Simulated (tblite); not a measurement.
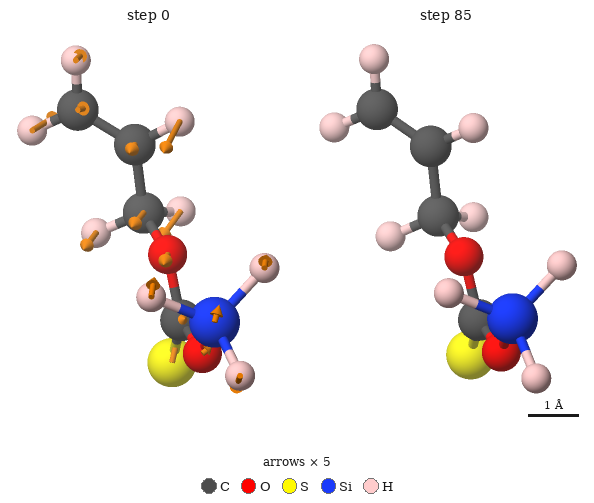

The structure of C4H8O2SSi before (left) and after (right) a relaxation, at one scale. The orange arrows give the displacements, 5 times their true length.

Style: ball-and-stick. Shown from a free direction.

Level of theory: GFN2-xTB geometry optimisation, gas phase in tblite. 

What changed between the two?

An H atom moves most after the best rigid fit: 0.26 Å. Largest moves by element: H 0.26 Å, C 0.16 Å, S 0.16 Å, O 0.12 Å, Si 0.07 Å. Some distances before and after: C–O 1.348 → 1.305 Å, H–Si 1.493 → 1.452 Å, C–S 1.659 → 1.625 Å, C–O 1.358 → 1.331 Å. Bond angles that change, for instance: O–Si–H 109.3° → 97.5°, H–Si–H 108.1° → 114.9°, H–Si–H 108.6° → 114.7°. The energy falls by 0.270 eV in 85 geometry steps. Cost: 0.49 s on 1 thread of Arm Neoverse V2, on a shared host.
